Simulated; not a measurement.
# Hf2O: single-point calculation

Hf2O (Pnnm, 6 atoms in the cell), computed with DFT PBE, scalar-relativistic, plane waves, PAW, no spin polarisation.

The structure was made by swapping elements on the sites of another compound; it need not be a known phase. It belongs to a series of runs on one base structure; here: marcasite type (Pnnm, No. 58). Figures and captions count atoms from 1; the log counts them from 0 in places.

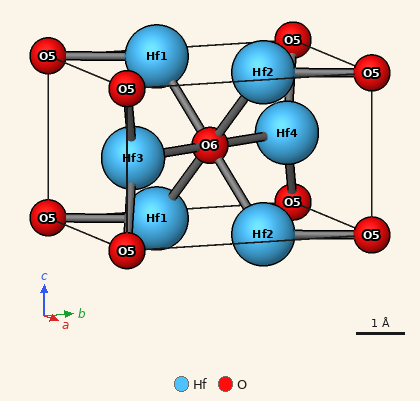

*The structure as given in the input (ball-and-stick view of the cell of the calculation, seen slightly off an axis; atoms are numbered from 1 in the order of the input).*

Near neighbours in the crystal (not all of them lie inside the picture): Hf has 1 Hf at 2.25 Å and 3 O at 2.27 to 2.28 Å; O has 6 Hf at 2.27 to 2.28 Å.

Input
```yaml
crystal:
  lattice:
    - [4.5085572303, 0.0, 0.0]
    - [0.0, 5.502659306, 0.0]
    - [0.0, 0.0, 3.4351298665]
  atoms:
    - { symbol: Hf, position: [0.2004, 0.3787, 0.0] }
    - { symbol: Hf, position: [0.7996, 0.6213, 0.0] }
    - { symbol: Hf, position: [0.7004, 0.1213, 0.5] }
    - { symbol: Hf, position: [0.2996, 0.8787, 0.5] }
    - { symbol: O, position: [0.0, 0.0, 0.0] }
    - { symbol: O, position: [0.5, 0.5, 0.5] }
basis:
  ecutwfc: 420
kpoints:
  mp_grid: { grid: [4, 4, 6] }
hamiltonian:
  xc: pbe
scf:
  occupations: { method: gaussian, width: 0.1 }
  lower_state_search: "off"
output:
  forces: true
  stress: true
  eigenvalues: true
```

Machine: 1 thread of Arm Neoverse N1, 24 GiB of memory available, shared host.

Launched with:
```bash
dft run input.yaml --threads 1 --pin off --max-ram 2560MiB --backend cpu --events-out ev --progress --plain --runs-dir out
```

What the program printed
```
Engine: dft, aarch64-unknown-linux-gnu
Pseudopotentials: kind: paw
Pseudopotential: Hf, paw, valence charge 26, recommended cutoff 420 eV (normal), Hf.paw
Pseudopotential: O, paw, valence charge 6, recommended cutoff 420 eV (normal), O.paw
Functional definition: PBE
  parameter kappa = 0.804
  parameter beta = 0.06672455060314922
  exchange = pbe_x(kappa = kappa, mu = beta*pi^2/3)
  correlation = pbe_c(beta = beta)
Crystal: 6 atoms, lattice volume = 85.222 Å³
Basis set: ecut = 420 eV, 1667 PW (Γ), exchange–correlation on 64×80×48 points (8 copies of the dense FFT grid, shifted against one another)
Bands: 70, of which v1, the nominal top of the filled ones, is band 58 counted from 1 (57 counted from 0)
Symmetry: 8 space group operations
Space group: Pnnm (ITA 58), of the structure as read, at distance tolerance 4.4e-5 Å
k-points: 36 of 96
Non-local potential: Hf, projectors of the file, l = 0: 3, l = 1: 2, l = 2: 2, l = 3: 3
Non-local potential: O, projectors of the file, l = 0: 2, l = 1: 2, l = 2: 1
PAW form: soft (Blöchl's): semilocal exchange-correlation on the pseudo side does not see the compensation charge
PAW one-centre angular grid: Hf, 590 points (default); XC on 64 Gauss nodes
PAW one-centre angular grid: O, 110 points (default); XC on 64 Gauss nodes
Initial density: superposition of atomic densities (neutral atoms: chi_scale 0, normalization atom), corrected by the library's trained network
Initial wavefunctions: pseudopotential atomic-orbital guess
Functional: x = pbe(κ = 0.804, μ = 0.2195149727645171), c = pbe(β = 0.06672455060314922)
SCF iter   1: F=—  HF=-64020.058452 eV  |F-HF|=—  |Δ(HF+E_count)|=         —  Δρ=1.44e-2  dr2=1.62e-1  ethr=1.77e-3  ⟨swp⟩=5.8  Hψ=7802  notcnv=0  defer=40
preconditioner: auto → Kerker (q_TF=auto, 2.872 Å⁻¹)  [metal: Δε(μ)=0.044 eV  Ē_g=17.982 eV  σ=0.100 eV  W_gap=0.24  n_scr=34 (ndim 8)  ℏωp=41.8 eV  f_vac=0.000  D(μ)=2.45/eV (n_scr^D=14)]
SCF iter   2: F=—  HF=-64020.028999 eV  |F-HF|=—  |Δ(HF+E_count)|=   2.95e-2  Δρ=6.30e-3  dr2=1.79e-2  ethr=1.40e-4  ⟨swp⟩=2.0  Hψ=4611  notcnv=0  defer=117
SCF iter   3: F=—  HF=-64020.027254 eV  |F-HF|=—  |Δ(HF+E_count)|=   1.74e-3  Δρ=3.38e-3  dr2=7.03e-3  ethr=1.54e-5  ⟨swp⟩=1.6  Hψ=2375  notcnv=0  defer=117
SCF iter   4: F=—  HF=-64020.026492 eV  |F-HF|=—  |Δ(HF+E_count)|=   7.61e-4  Δρ=7.43e-4  dr2=3.66e-4  ethr=6.06e-6  ⟨swp⟩=2.2  Hψ=4145  notcnv=0  defer=117
SCF iter   5: F=—  HF=-64020.026232 eV  |F-HF|=—  |Δ(HF+E_count)|=   2.60e-4  Δρ=4.05e-4  dr2=9.16e-5  ethr=3.16e-7  ⟨swp⟩=2.1  Hψ=4421  notcnv=0  defer=117
SCF iter   6: F=—  HF=-64020.026130 eV  |F-HF|=—  |Δ(HF+E_count)|=   1.02e-4  Δρ=9.83e-5  dr2=7.30e-6  ethr=7.89e-8  ⟨swp⟩=2.0  Hψ=3766  notcnv=0  defer=117
SCF iter   7: F=—  HF=-64020.026130 eV  |F-HF|=—  |Δ(HF+E_count)|=   1.35e-7  Δρ=2.06e-5  dr2=2.94e-7  ethr=6.29e-9  ⟨swp⟩=2.3  Hψ=4413  notcnv=0  defer=117
SCF iter   8: F=-64020.026130 eV  HF=-64020.026130 eV  |F-HF|=4.18e-9  |Δ(HF+E_count)|=   7.24e-9  Δρ=4.08e-6  dr2=1.02e-8  ethr=8.62e-11  ⟨swp⟩=11.0  Hψ=12896  notcnv=0
SCF 1 converged in 8 iterations: F = -64020.026130 eV  dr2 = 1.02e-8
  greatest PAW one-centre occupation: 0.998 electrons in one spin orbital (limit 2), on the Hf atom at site 1 (counted from 0), in its partial waves of l = 3
SCF converged after 8 iterations
Free energy (F): -64020.026130 eV
Harris-Foulkes:  -64020.026130 eV  (|F-HF|=4.18e-9)
Internal energy: -64020.014338 eV  (E = F + TS)
E sigma→0 (E₀):  -64020.020234 eV
Entropy (-TS):   -0.011792 eV (-1.965 meV/atom)
Fermi energy:    22.745269 eV
--- Per-component energies (eV) ---
  E_band       = 586.555749
  E_kinetic    = 2078.938862
  E_local      = -19555.371168  (includes V_loc(G=0)·N_el)
  E_nonlocal   = -4878.466270
  E_hartree    = 9299.022814
  E_xc         = -1357.419407
  E_vxc        = -1266.756901  (∫ρ·V_xc dr)
  E_paw        = -28031.430647  (= ΣΔE_a)
  E_vpaw       = 5610.161392  (= ΣTr[D̂ρ^β])
  E_aug_tail   = 0.004887  (compensation charges beyond the density's cutoff)
  E_ewald      = -21575.293409
  E_smearing   = -0.011792  (= −TS)
  E_closure    = 0.000000  (closes the sum)
  Σ components = -64020.026130   (vs F -64020.026130, Δ=0.00e0)
--- Forces (eV/Å), atoms counted from 1 ---
  atom   1  Hf     6.01019188    -5.50390287    -0.00000000
  atom   2  Hf    -6.01019188     5.50390287     0.00000000
  atom   3  Hf     6.01019188     5.50390287     0.00000000
  atom   4  Hf    -6.01019188    -5.50390287    -0.00000000
  atom   5  O     -0.00000000     0.00000000    -0.00000000
  atom   6  O      0.00000000     0.00000000     0.00000000
  max |Σ_I F_I| component: 2.66e-15 eV/Å
--- Stress (GPa, compression-positive) ---
       54.399312       0.000000       0.000000
        0.000000      27.719836       0.000000
        0.000000       0.000000     -13.846977
  P = ⅓ Tr σ = 22.7574 GPa (227.574 kbar)
--- Band table (eV; the first three rows and the last of 36) ---
  k-point 0: bands = ["-39.2240", "-39.1552", "-38.6923", "-38.6776", "-9.6640", "-9.3597", "-8.0135", "-7.9932", "-7.9602", "-7.7669", "-7.6364", "-7.4063", "-7.2963", "-7.2344", "-6.2817", "-6.2224", "2.3056", "3.0518", "10.9264", "10.9490", "10.9511", "10.9912", "10.9918", "11.0018", "11.0739", "11.0902", "11.1041", "11.1069", "11.1119", "11.1197", "11.1278", "11.1334", "11.1577", "11.1674", "11.1796", "11.1846", "11.1930", "11.1936", "11.2010", "11.2021", "11.2210", "11.2265", "11.2352", "11.2371", "11.2414", "11.2427", "15.5157", "15.8892", "16.0408", "16.5056", "16.9526", "17.0925", "18.2185", "20.0413", "21.7852", "22.2175", "22.3858", "22.5222", "23.3172", "23.3435", "24.7371", "24.7674", "24.7902", "25.3212", "25.4428", "26.6330", "27.2736", "28.5344", "28.6336", "28.6611"]
  k-point 1: bands = ["-39.2175", "-39.1579", "-38.6896", "-38.6769", "-9.6360", "-9.3734", "-8.0829", "-7.9885", "-7.8700", "-7.7769", "-7.7433", "-7.4239", "-7.3358", "-7.2868", "-6.2828", "-6.2294", "2.4007", "3.0358", "10.9262", "10.9510", "10.9530", "10.9903", "10.9927", "11.0002", "11.0795", "11.0887", "11.1068", "11.1149", "11.1201", "11.1207", "11.1296", "11.1346", "11.1572", "11.1738", "11.1786", "11.1878", "11.1886", "11.1952", "11.1974", "11.2001", "11.2201", "11.2227", "11.2280", "11.2375", "11.2398", "11.2460", "15.6467", "15.7336", "16.1057", "16.5839", "16.6760", "17.0290", "19.1065", "20.3184", "21.4422", "21.4763", "21.9840", "22.2717", "22.9744", "24.2666", "24.3934", "25.0417", "25.1818", "25.9381", "26.2066", "27.5475", "27.5576", "28.2007", "28.2668", "28.7131"]
  k-point 2: bands = ["-39.2011", "-39.1667", "-38.6835", "-38.6761", "-9.5657", "-9.4154", "-8.1645", "-7.9662", "-7.9299", "-7.8127", "-7.7405", "-7.4878", "-7.4075", "-7.3874", "-6.2814", "-6.2480", "2.6091", "2.9635", "10.9286", "10.9464", "10.9633", "10.9856", "10.9924", "10.9962", "11.0900", "11.0931", "11.1087", "11.1102", "11.1271", "11.1409", "11.1460", "11.1466", "11.1582", "11.1748", "11.1762", "11.1769", "11.1936", "11.1967", "11.1969", "11.1990", "11.2102", "11.2169", "11.2262", "11.2355", "11.2418", "11.2471", "15.4006", "16.1234", "16.1940", "16.4978", "16.7079", "16.8560", "19.9943", "20.5006", "20.8414", "21.2448", "21.4180", "22.0969", "23.4630", "24.5744", "24.8820", "25.4740", "25.6929", "27.3073", "27.3097", "27.4598", "28.3909", "28.4913", "28.7898", "28.9363"]
  k-point 35: bands = ["-39.1622", "-39.1622", "-38.6992", "-38.6992", "-9.4549", "-9.4549", "-8.2770", "-8.2770", "-7.9450", "-7.9450", "-7.4550", "-7.4550", "-7.3294", "-7.3294", "-6.3218", "-6.3218", "2.8222", "2.8222", "10.9530", "10.9530", "10.9771", "10.9771", "10.9940", "10.9940", "11.1077", "11.1077", "11.1152", "11.1152", "11.1352", "11.1352", "11.1459", "11.1459", "11.1690", "11.1690", "11.1691", "11.1691", "11.1888", "11.1888", "11.1941", "11.1941", "11.2154", "11.2154", "11.2168", "11.2168", "11.2375", "11.2375", "15.9028", "15.9028", "15.9397", "15.9397", "16.9083", "16.9083", "20.3388", "20.3388", "20.9363", "20.9363", "22.7305", "22.7305", "24.2581", "24.2581", "25.1563", "25.1563", "26.3513", "26.3513", "27.7040", "27.7040", "28.2664", "28.2664", "28.9512", "28.9512"]
```

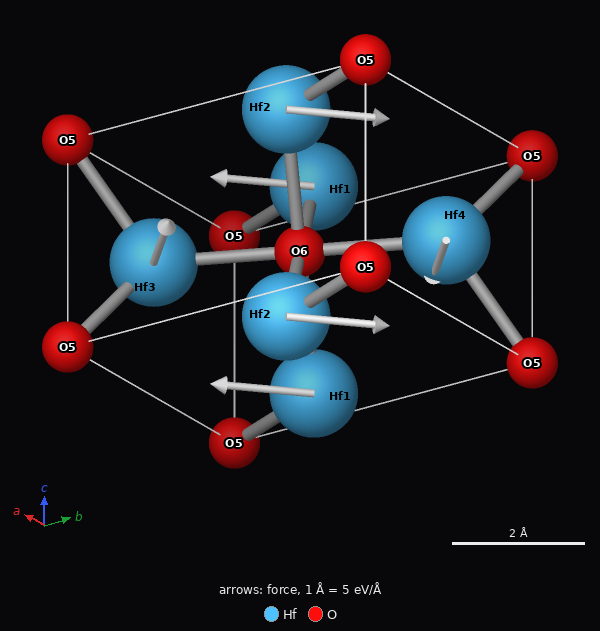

*Forces on the atoms as white arrows (ball-and-stick view of the cell of the calculation, seen at an oblique angle; atoms are numbered from 1 in the order of the input).*

The largest act on all 4 Hf atoms (8.15 eV/Å). The geometry is not a stationary point of this energy.

Summary

- outcome: converged
- space group (tolerance 0.01 Å): Pnnm (58)
- electrons treated: 116
- free energy: −64020.0261 eV
- Fermi energy: 22.745 eV
- gap on the k-point mesh: none (metallic)
- pressure: 22.76 GPa
- largest force (length of the vector): 8.150 eV/Å
- wall time: 22 s
- peak memory: 0.45 GiB

Remarks

Spin–orbit coupling is left out, which matters for Hf.
